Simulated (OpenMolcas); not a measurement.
# C5H10O2 (SMILES CCCCC(=O)O), step by step

Wanted: a single-point energy (HF/ANO-R1), then the excited states (CASSCF(8,8)/ANO-R1), then the excited states (CASPT2(8,8)/ANO-R1) of C5H10O2. 

Program for the calculation: OpenMolcas 26.06.

## (1) Starting point

C5H10O2 has 17 atoms, charge 0, and is taken as a singlet. As SMILES, `CCCCC(=O)O`. The coordinates come from a GFN2-xTB relaxation. This is one conformer, not always the lowest.

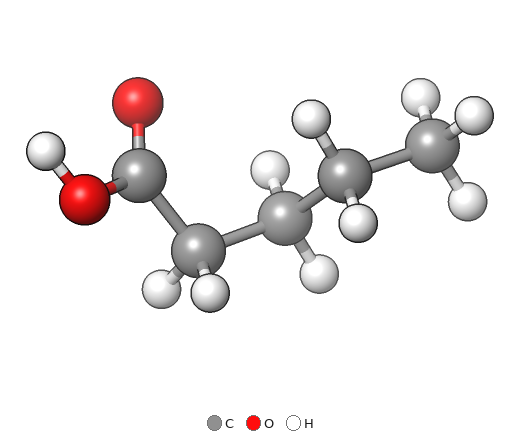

The structure, seen from a chosen angle (carbon grey, oxygen red, hydrogen white).

## (2) A single-point energy at HF/ANO-R1 (sfX2C, RICD fitting) (run 1)

step1.inp reads:

```
>>> EXPORT MOLCAS_PRINT=2

&GATEWAY
 COORD
 17
 bohr
 C     -2.71247508    -1.34195121     3.61752162
 C     -1.48003350     0.23011195     1.54460544
 C     -0.51247483    -1.42693220    -0.61075948
 C      0.66476786     0.13859251    -2.73021961
 C      3.13386511     1.32564288    -1.94972493
 O      4.57011366     0.52823514    -0.38399235
 O      3.61071860     3.43472841    -3.27451743
 H     -1.36326732    -2.67910252     4.40117214
 H     -3.38550104    -0.13347136     5.13682363
 H     -4.31156133    -2.39702310     2.87056957
 H      0.09962636     1.29217583     2.33868726
 H     -2.85061406     1.58704869     0.80534458
 H     -2.07357758    -2.53622033    -1.37868749
 H      0.90990313    -2.72925585     0.11935510
 H     -0.60783041     1.63051239    -3.36575341
 H      1.07990289    -1.06967947    -4.35494944
 H      5.22845645     4.14662604    -2.78549410
 BASIS
 ANO-R1
 GROUP
 NoSym
 RICD

&SEWARD

&SCF
 PRORBITALS
 1 1
```

On the command line:

```sh
$ export MOLCAS_MEM=1860
$ pymolcas step1.inp > step1.log
```

Standard output:

```text
--- Start Module: gateway ---
[...]
--- Stop Module: gateway /rc=_RC_ALL_IS_WELL_ ---
--- Start Module: seward ---
[...]
      Basis functions          148
--- Stop Module: seward /rc=_RC_ALL_IS_WELL_ ---
[...]
--- Start Module: scf ---
[...]
       Convergence after  12 Iterations
[...]
::    Total SCF energy                               -345.2085026757
[...]
      Total spin, S                                     0.0000000000
[...]
      Total electronic charge=   56.000000
      Total            charge=   -0.000000
[...]
      Dipole Moment (debye):
      Origin of the operator (angstrom)=    0.5840    0.2467   -0.2916
                   X= -1.1059E+00               Y=  6.0908E-01               Z= -1.1485E+00           Total=  1.7068E+00
      Quadrupole Moment (debye*angstrom):
[...]
--- Stop Module: scf /rc=_RC_ALL_IS_WELL_ ---
[...]
```

Wall time 15 s (1 thread of Arm Neoverse V2, shared host); peak memory 0.11 GiB.

## (3) The excited states at CASSCF(8,8)/ANO-R1 (sfX2C, RICD fitting, 3 states averaged) (run 2)

step2.inp reads:

```
&gateway
coord
17
bohr
C     -2.71247508    -1.34195121     3.61752162
C     -1.48003350     0.23011195     1.54460544
C     -0.51247483    -1.42693220    -0.61075948
C      0.66476786     0.13859251    -2.73021961
C      3.13386511     1.32564288    -1.94972493
O      4.57011366     0.52823514    -0.38399235
O      3.61071860     3.43472841    -3.27451743
H     -1.36326732    -2.67910252     4.40117214
H     -3.38550104    -0.13347136     5.13682363
H     -4.31156133    -2.39702310     2.87056957
H      0.09962636     1.29217583     2.33868726
H     -2.85061406     1.58704869     0.80534458
H     -2.07357758    -2.53622033    -1.37868749
H      0.90990313    -2.72925585     0.11935510
H     -0.60783041     1.63051239    -3.36575341
H      1.07990289    -1.06967947    -4.35494944
H      5.22845645     4.14662604    -2.78549410
basis = ANO-R1
group = NoSym
ricd
&seward
&rasscf
fileorb = $CurrDir/step1.ScfOrb
spin = 1
nactel = 8 0 0
inactive = 24
ras2 = 8
ciroot = 3 3 1
orblisting = Nothing
orbappear = Compact
```

On the command line:

```sh
$ export MOLCAS_MEM=1860
$ pymolcas step2.inp > step2.log
```

Standard output:

```text
--- Start Module: gateway ---
[...]
--- Stop Module: gateway /rc=_RC_ALL_IS_WELL_ ---
--- Start Module: seward ---
[...]
      Basis functions          148
--- Stop Module: seward /rc=_RC_ALL_IS_WELL_ ---
[...]
--- Start Module: rasscf ---
[...]
      Number of active orbitals                  8
[...]
      Spin quantum number                      0.0
[...]
      Active orbitals                            8
[...]
      Number of CSFs                          1764
[...]
      Number of root(s) required                 3
[...]
      Convergence after 59 iterations
[...]
      printout of CI-coefficients larger than  0.05 for root  1
      energy=    -345.275122
      conf/sym  11111111     Coeff  Weight
             1  22220000  -0.94211 0.88756
            13  2u22000d   0.05552 0.00308
            17  u222000d  -0.24659 0.06080
            60  22020200   0.06818 0.00465
            97  20220002   0.05707 0.00326
           107  ud220002  -0.07035 0.00495
[...]
      Natural orbitals and occupation numbers for root  1
      sym 1:   1.937890   1.980884   1.977142   1.992469   0.003028   0.027414   0.010938   0.070236
      Natural orbitals and occupation numbers for root  2
      sym 1:   1.984421   1.998525   1.973349   1.001866   0.000754   0.024602   0.012195   1.004288
      Natural orbitals and occupation numbers for root  3
      sym 1:   1.891105   1.966171   1.968934   1.083653   0.919262   0.028363   0.008793   0.133719
      ************************************************************************************************************************
      *                                                    Final results                                                     *
[...]
::    RASSCF root number  1 Total energy:   -345.27512156
::    RASSCF root number  2 Total energy:   -345.05992745
::    RASSCF root number  3 Total energy:   -344.99303124
[...]
      Total electronic charge=   56.000000
      Total            charge=   -0.000000
[...]
      Dipole Moment (debye):
      Origin of the operator (angstrom)=    0.5840    0.2467   -0.2916
                   X= -4.6329E+00               Y= -5.0993E+00               Z=  1.2288E+00           Total=  6.9983E+00
      Quadrupole Moment (debye*angstrom):
[...]
--- Stop Module: rasscf /rc=_RC_ALL_IS_WELL_ ---
[...]
```

It took 64 s on 1 thread of Arm Neoverse V2, shared host; peak memory 0.11 GiB.

The roots found:

| excited state | energy (eV) |
| --- | --- |
| 1 | 5.856 |
| 2 | 7.676 |

## (4) The excited states at CASPT2(8,8)/ANO-R1 (sfX2C, RICD fitting, ipea shift 0.25 Eh, pt2 variant MS, 3 states averaged) (run 3)

step3.inp reads:

```
* C5H10O2 CASPT2
&GATEWAY
Coord
17
bohr
C     -2.71247508    -1.34195121     3.61752162
C     -1.48003350     0.23011195     1.54460544
C     -0.51247483    -1.42693220    -0.61075948
C      0.66476786     0.13859251    -2.73021961
C      3.13386511     1.32564288    -1.94972493
O      4.57011366     0.52823514    -0.38399235
O      3.61071860     3.43472841    -3.27451743
H     -1.36326732    -2.67910252     4.40117214
H     -3.38550104    -0.13347136     5.13682363
H     -4.31156133    -2.39702310     2.87056957
H      0.09962636     1.29217583     2.33868726
H     -2.85061406     1.58704869     0.80534458
H     -2.07357758    -2.53622033    -1.37868749
H      0.90990313    -2.72925585     0.11935510
H     -0.60783041     1.63051239    -3.36575341
H      1.07990289    -1.06967947    -4.35494944
H      5.22845645     4.14662604    -2.78549410
Basis
ANO-R1
Group
NoSym
RICD
&SEWARD
&RASSCF
FileOrb
$CurrDir/step2.RasOrb
Spin
1
Nactel
8 0 0
Inactive
24
Ras2
8
CIRoot
3 3 1
OrbListing
Nothing
OrbAppear
Compact
&CASPT2
Multistate
all
Imaginary
0.2
&RASSI
NrOfJobIphs
1 all
IphNames
JOBMIX
EJob
```

On the command line:

```sh
$ export MOLCAS_MEM=1860
$ pymolcas step3.inp > step3.log
```

Standard output:

```text
--- Start Module: gateway ---
[...]
--- Stop Module: gateway /rc=_RC_ALL_IS_WELL_ ---
[...]
      Basis functions          148
[...]
      Number of active orbitals                  8
[...]
      Spin quantum number                      0.0
[...]
      Active orbitals                            8
[...]
      Number of CSFs                          1764
[...]
      Number of root(s) required                 3
[...]
      Convergence after  6 iterations
[...]
      printout of CI-coefficients larger than  0.05 for root  1
      energy=    -345.275123
      conf/sym  11111111     Coeff  Weight
             1  22220000  -0.94210 0.88756
            13  2u22000d   0.05553 0.00308
            17  u222000d  -0.24659 0.06081
            60  22020200   0.06818 0.00465
            97  20220002   0.05708 0.00326
           107  ud220002  -0.07035 0.00495
[...]
      Natural orbitals and occupation numbers for root  1
      sym 1:   1.937889   1.980884   1.977142   1.992467   0.003029   0.027414   0.010938   0.070237
      Natural orbitals and occupation numbers for root  2
      sym 1:   1.984421   1.998526   1.973350   1.001866   0.000754   0.024601   0.012195   1.004287
      Natural orbitals and occupation numbers for root  3
      sym 1:   1.891075   1.966166   1.968936   1.083680   0.919233   0.028364   0.008794   0.133753
      ************************************************************************************************************************
      *                                                    Final results                                                     *
[...]
::    RASSCF root number  1 Total energy:   -345.27512303
::    RASSCF root number  2 Total energy:   -345.05992816
[...]
      Total electronic charge=   56.000000
      Total            charge=   -0.000000
[...]
      Dipole Moment (debye):
      Origin of the operator (angstrom)=    0.5840    0.2467   -0.2916
                   X= -4.6339E+00               Y= -5.0997E+00               Z=  1.2289E+00           Total=  6.9993E+00
      Quadrupole Moment (debye*angstrom):
[...]
--- Start Module: caspt2 ---
[...]
::    MS-CASPT2 Root  3     Total energy:   -346.01022922
[...]
--- Stop Module: caspt2 /rc=_RC_ALL_IS_WELL_ ---
[...]
--- Start Module: rassi ---
[...]
 ###    WARNING: EJOB used when HEFF is available, possible                  ###
 ###    extra interaction between states is ignored!                         ###
 ###############################################################################
[...]
::    RASSI State    1     Total energy:    -346.29703513075447
::    RASSI State    2     Total energy:    -346.07278504882561
::    RASSI State    3     Total energy:    -346.01022922323534
[...]
  SPIN-FREE ENERGIES:
  (Shifted by EMIN (a.u.) =       -346.2970351308)
 SF State       Relative EMIN(au)   Rel lowest level(eV)    D:o, cm**(-1)
     1             0.0000000000        0.0000000000              0.0000
     2             0.2242500819        6.1021555951          49217.2041
     3             0.2868059075        7.8043863271          62946.6208
[...]
--- Stop Module: rassi /rc=_RC_ALL_IS_WELL_ ---
[...]
```

Run time: 52 s. Hardware: 1 thread of Arm Neoverse V2, shared host; peak memory 0.25 GiB.

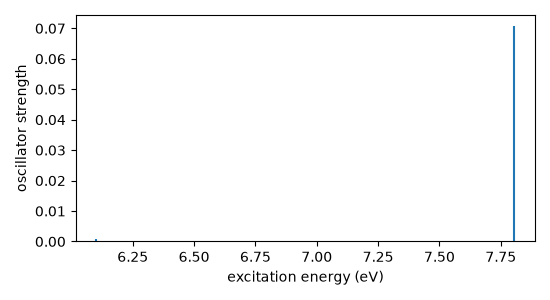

Vertical excitations as sticks.

The roots found:

| excited state | energy (eV) | strength |
| --- | --- | --- |
| 1 | 6.102 | 0.0010 |
| 2 | 7.804 | 0.0708 |

## (5) What came out

| quantity | value |
| --- | --- |
| run 1, HF/ANO-R1: total energy | -345.20850 Eh |
| run 1, HF/ANO-R1: dipole moment | 1.71 D |
| run 1, HF/ANO-R1: HOMO energy | -12.05 eV |
| run 1, HF/ANO-R1: LUMO energy | 3.41 eV |
| run 1, HF/ANO-R1: HOMO–LUMO gap | 15.46 eV |
| run 2, CASSCF(8,8)/ANO-R1: energy of the lowest of 3 roots | -345.27512 Eh |
| run 2, CASSCF(8,8)/ANO-R1: dipole moment (CASSCF density) | 1.46 D |
| run 2, CASSCF(8,8)/ANO-R1: lowest excitation energy within this active space | 5.86 eV |
| run 3, CASPT2(8,8)/ANO-R1: energy of the lowest of 3 roots | -346.29704 Eh |
| run 3, CASPT2(8,8)/ANO-R1: dipole moment (CASSCF density) | 1.46 D |
| run 3, CASPT2(8,8)/ANO-R1: lowest excitation energy within this active space | 6.10 eV |

Mulliken charges (run 1, HF/ANO-R1) run from -0.42 on O6 to +0.52 on C5; they depend strongly on the basis. The orbitals (run 2, CASSCF(8,8)/ANO-R1) are averaged over several states, so each root lies above its own optimum (it can stand above Hartree-Fock), and forces and dipoles share that bias. The orbitals (run 3, CASPT2(8,8)/ANO-R1) are averaged over several states, so each root lies above its own optimum (it can stand above Hartree-Fock), and forces and dipoles share that bias. The brightest of the 2 transitions from the ground state lies at 7.80 eV (159 nm, f = 0.071); the lowest, at 6.10 eV, has f = 0.001. The basis has no diffuse functions, so Rydberg states are missing or pushed up, and the true lowest state may lie lower.
